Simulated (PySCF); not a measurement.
## Excited-state calculation of CH8ClNSi2

- system: CH8ClNSi2
- method: TDDFT CAM-B3LYP/def2-SVPD, vertical, gas phase, core orbitals frozen in the response (PySCF 2.14.0)

The geometry comes from this level: PBE0-D3(BJ)/def2-SVP.

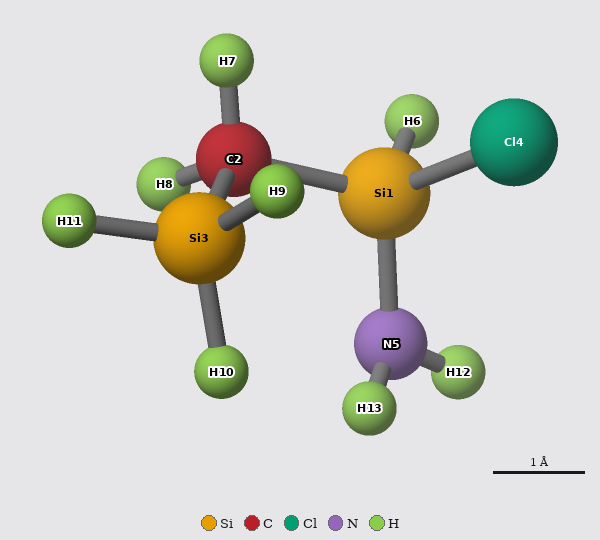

Figure 1. The structure (ball-and-stick view, seen at a tilt; atoms are numbered from 1 in the order of the input). Bond lengths as drawn: Cl–Si 2.09 Å, C–H 1.10 Å, C–Si 1.86 to 1.88 Å, H–N 1.01 Å, H–Si 1.49 to 1.50 Å and N–Si 1.72 Å.

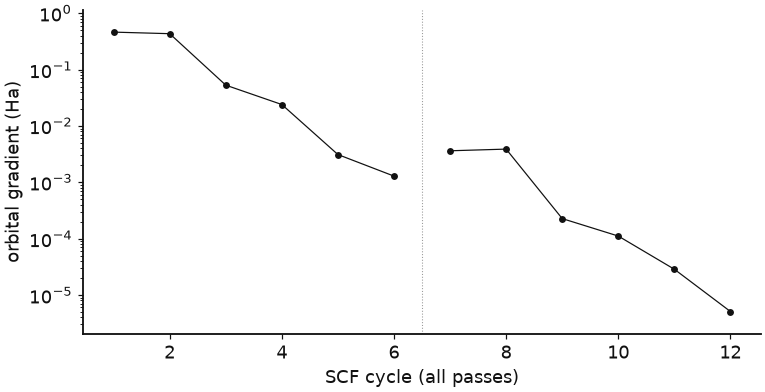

Figure 2. Convergence of the self-consistent field: orbital gradient against the SCF cycle. The dotted line marks the change from a coarse to the final integration grid. The first 6 cycles use a coarse grid, the final grid takes over at cycle 7, and the field converges after 12 cycles in all.

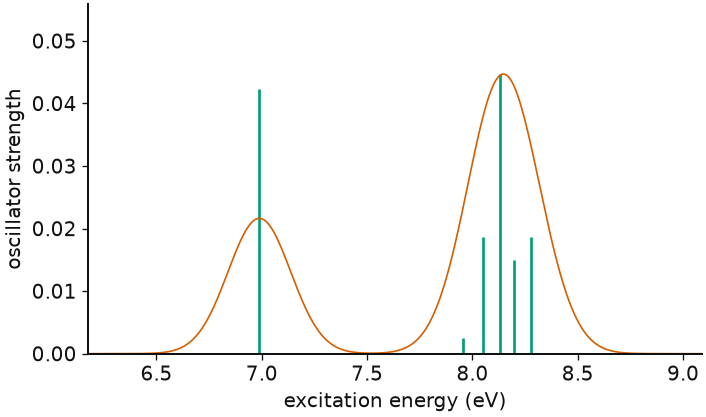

Figure 3. Computed excitations as sticks (degenerate states added up, dark ones marked on the axis), with a Gaussian envelope of 0.35 eV full width at half maximum, scaled to the tallest. Of the 6 states the lowest lies at 6.99 eV (f = 0.042); the strongest line is at 8.13 eV, or 152 nm (f = 0.045).

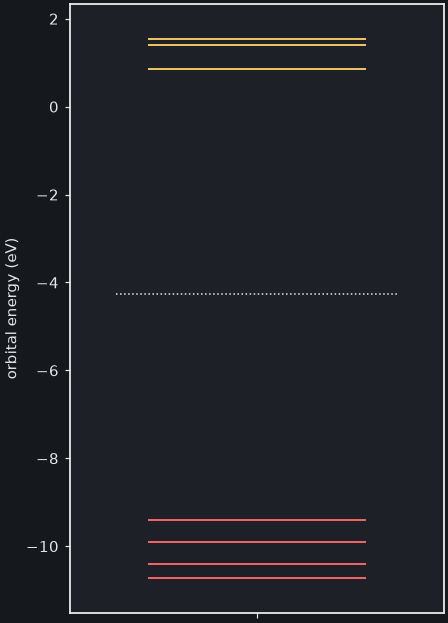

Figure 4. Orbital energies near the frontier; the dotted line parts filled from empty levels, and levels within 0.02 eV of each other stand side by side. Highest filled −9.40 eV, lowest empty 0.86 eV, 10.26 eV apart.

The input that produced these results follows, with the program's output.

## The input
```
{"job": {"kind": "uv", "xc": "CAM-B3LYP", "basis": "def2-SVPD", "nstates": 6, "ntriplets": 2, "ip": true}, "charge": 0, "multiplicity": 1}
Si     1.500130     0.498791    -0.440250
C      0.001933     0.889000     0.596465
Si    -1.182041    -0.545498     0.898405
Cl     2.527055    -1.026922     0.562753
N      1.009189     0.079656    -2.029756
H      2.463226     1.625967    -0.557814
H      0.334599     1.271033     1.576479
H     -0.548799     1.702039     0.092445
H     -0.567571    -1.573130     1.787350
H     -1.539754    -1.196817    -0.402513
H     -2.445785    -0.053730     1.528144
H      1.703813     0.049104    -2.768209
H      0.303633    -0.635914    -2.170818
```

The first line tells a small driver script what to run in PySCF; the rest is the geometry in Å.

Run as:
```bash
OMP_NUM_THREADS=1 python <driver script> task.json out
```

## The program's output
```
coarse grid: 11984 points
cycle   1  E = -1136.3524796358  dE =  1.509e-01  |g| = 4.632e-01  |ddm| = 4.177e+00
cycle   2  E = -1136.3646386797  dE = -1.216e-02  |g| = 4.343e-01  |ddm| = 1.449e+00
cycle   3  E = -1136.4068151047  dE = -4.218e-02  |g| = 5.300e-02  |ddm| = 6.376e-01
cycle   4  E = -1136.4073912151  dE = -5.761e-04  |g| = 2.401e-02  |ddm| = 1.304e-01
cycle   5  E = -1136.4075333899  dE = -1.422e-04  |g| = 3.109e-03  |ddm| = 3.699e-02
cycle   6  E = -1136.4075362755  dE = -2.886e-06  |g| = 1.288e-03  |ddm| = 9.844e-03
final grid: 100776 points
cycle   7  E = -1136.5403122783  dE = -1.192e-05  |g| = 3.627e-03  |ddm| = 3.044e-02
cycle   8  E = -1136.5403119450  dE =  3.333e-07  |g| = 3.884e-03  |ddm| = 9.112e-03
cycle   9  E = -1136.5403155997  dE = -3.655e-06  |g| = 2.270e-04  |ddm| = 4.732e-03
cycle  10  E = -1136.5403156105  dE = -1.081e-08  |g| = 1.112e-04  |ddm| = 5.277e-04
cycle  11  E = -1136.5403156134  dE = -2.920e-09  |g| = 2.863e-05  |ddm| = 1.457e-04
cycle  12  E = -1136.5403156136  dE = -2.301e-10  |g| = 5.089e-06  |ddm| = 6.069e-05
converged SCF energy = -1136.5403156136

Static polarisability (au): isotropic 86.678, principal 78.489 86.664 94.881

Singlet excitations
state   eV       nm        f      main configurations
  1   6.9885    177.4   0.04236   H->L 0.74, H->L+2 0.16
  2   7.9558    155.8   0.00252   H-1->L 0.76
  3   8.0513    154.0   0.01868   H->L+1 0.48, H->L+4 0.21, H->L+2 0.12
  4   8.1312    152.5   0.04470   H->L+2 0.43, H->L+3 0.14, H->L 0.12
  5   8.1984    151.2   0.01496   H->L+3 0.39, H-1->L+1 0.14
  6   8.2773    149.8   0.01869   H-1->L+2 0.17, H->L+3 0.15, H-1->L+1 0.12

Triplet excitations (Tamm-Dancoff, eV): 6.5890 7.4649
Vertical ionisation energy (delta-SCF) = 10.2702 eV
```

## Key numbers

- outcome: converged
- total energy: −1136.540316 hartree
- HOMO: −9.40 eV
- LUMO: 0.86 eV
- dipole moment: 1.87 D
- mean polarisability: 86.68 a.u.
- vertical ionisation energy: 10.27 eV
- lowest singlet excitation: 6.99 eV
- hardware: 1 CPU thread, shared host
- wall time: 3.2 min
- peak memory: 0.93 GiB

Hardware: one thread of Arm Neoverse V1. The machine was shared with other jobs.
